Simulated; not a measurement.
```sh
dft run in.yaml --threads 2 --pin off --events-out ev --progress --plain --max-ram 4352MiB
```

```yaml
crystal:
  periodic: [false, false, false]
  atoms:
    - {symbol: N, position_ang: [-0.614210, 0.360963, -0.577583]}
    - {symbol: Si, position_ang: [0.511891, -0.265968, 0.497577]}
    - {symbol: S, position_ang: [1.223101, -2.069400, 0.522673]}
    - {symbol: H, position_ang: [-0.945163, 1.310932, -0.537781]}
    - {symbol: H, position_ang: [-1.019058, -0.183456, -1.321773]}
    - {symbol: H, position_ang: [0.843449, 0.846928, 1.416897]}
basis:
  gaussian: {orbitals: def2-TZVPP}
correlation: {method: ccsd_t}
```

What structure does this define?

The molecule is H3NSSi. SMILES: `N[SiH]=S`. It has no ring. Among its groups: Si–H bond, Si–N bond. The point group is Cs. All atoms lie on one plane. Coordination: 1 N trigonal planar; 1 Si trigonal planar.

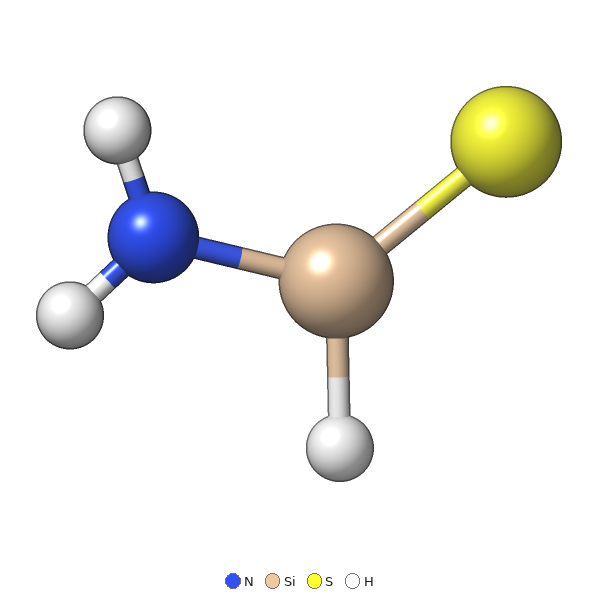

Timing: the CCSD(T)/def2-TZVPP run behind this (6 atoms in its input) took 14 s on 2 threads of Arm Neoverse V2. The host was shared with other jobs. The program was a development build.
